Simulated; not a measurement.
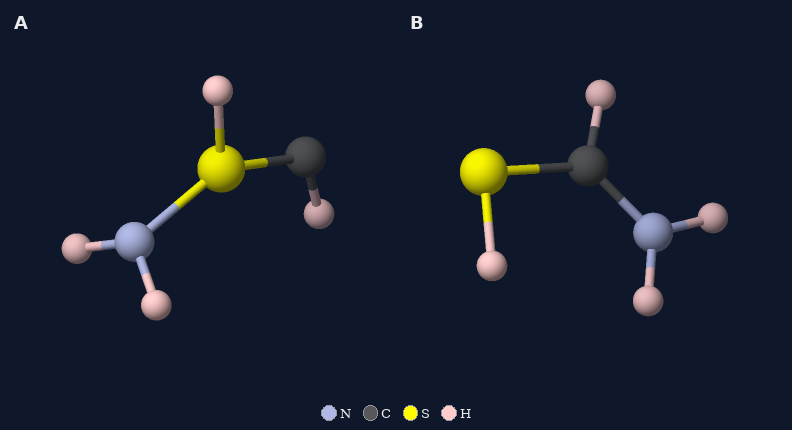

2 stationary structures of one formula. Charge +1, singlet. Geometries: PBE0-D4/def2-TZVP. Electronic energies: r2SCAN-D4/def2-TZVPP, without zero-point energy. No frequency run is at hand to confirm each as a minimum. Each is one conformer, not always the lowest.

Which is lowest in energy, and by how much?

Answer. B is lowest (Cs); A lies 448.5 kJ/mol above it (Cs).

Time and hardware: two timed runs behind this (r2SCAN-D4/def2-TZVPP; inputs of 7 atoms) needed 3.1 s of wall time each, on 2 threads of Arm Neoverse V1. The hosts were shared with other jobs. The program was a development build.
